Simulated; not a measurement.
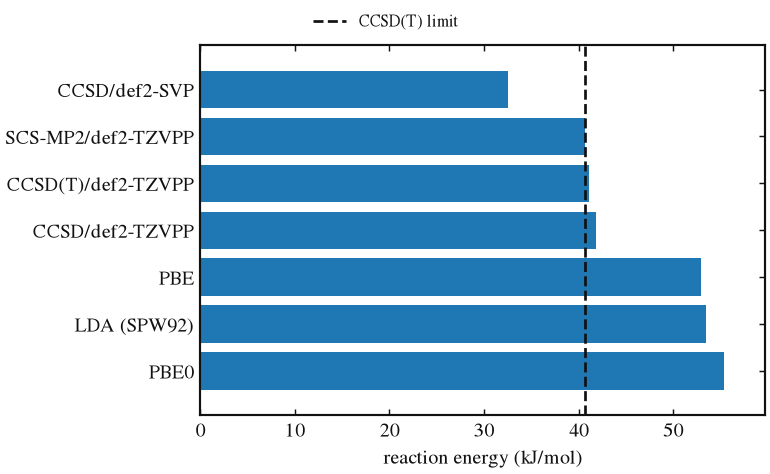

Electronic reaction energy of InH₃S₂O ([OH][In]([SH])[SH]) + SiH₄O (O[SiH3]) → InSiH₅SO₂ ([OH][In]([SH])[O][SiH3]) + H₂S (S) (SMILES in brackets) at several levels (functionals in def2-TZVPP unless a basis is named), isolated molecules at PBE0-D4 triple-zeta geometries, minima by their frequencies, no zero-point or thermal terms. The line is frozen-core CCSD(T) at the basis limit (MP2 extrapolated from triple and quadruple zeta, plus CCSD(T) less MP2 in a smaller set). The distance of CCSD/def2-SVP, SCS-MP2/def2-TZVPP, CCSD(T)/def2-TZVPP and CCSD/def2-TZVPP to the limit includes basis error. Core potentials past Kr.

Which level comes closest to the line (CCSD(T) limit), and which misses most?

Answer. Closest SCS-MP2/def2-TZVPP (40.7 kJ/mol), against 40.7 kJ/mol; farthest PBE0 (55.3 kJ/mol).

What do zero-point energy and temperature add?

Answer. Zero-point change −8.3 kJ/mol; at 298.15 K and 1 bar the CCSD(T) limit plus thermal terms gives an enthalpy of reaction of 34.4 and a free energy of 35.8 kJ/mol (harmonic PBE0-D4 modes, ideal gas).

Note: outer-core shells are correlated without core-valence functions, which makes the correlated values less sure; spin-orbit coupling is left out, and with In it can shift these values; one conformer of each flexible molecule.
